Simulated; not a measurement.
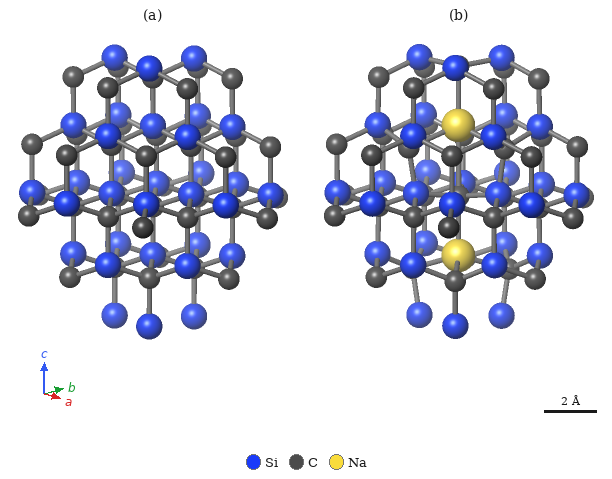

Left: perfect SiC. Right: the same region with a pair of point defects, after relaxing the atoms in a supercell of 96 sites. The picture is a ball-and-stick view of the atoms within 5.5 Å of one point, seen from a free direction.

Method: DFT, PBEsol, PAW, plane waves. Settings: plane-wave cutoff 420 eV; k-point mesh 1 × 1 × 1; mesh shifted by (0.25, 0.25, 0.25); collinear spin. Fermi-Dirac smearing of 0.01 eV. The axes drawn are those of the host's conventional cell.

**Which defect is it?**

Two silicon atoms are replaced by sodium, the two sites 5.0 Å apart.

The charge state of the cell is 0.

**What does the relaxation do around it?**

One site: in the host the Si atom has 4 C at 1.88 to 1.89 Å; the Na atom ends with 5 C at 2.26 to 2.68 Å. The other site: in the host the Si atom has 4 C at 1.88 to 1.89 Å; the Na atom ends with 4 C at 2.25 to 2.31 Å. Of the host's atoms, a carbon atom moves furthest from its site, by 0.45 Å. The cell's net moment is 4.00 μB.

The PBEsol relaxation behind this (96 atoms in its input) took 11 s on one NVIDIA GB200 GPU, with 8 threads of Arm Neoverse V2. The machine was shared with other jobs. The program was a development build.
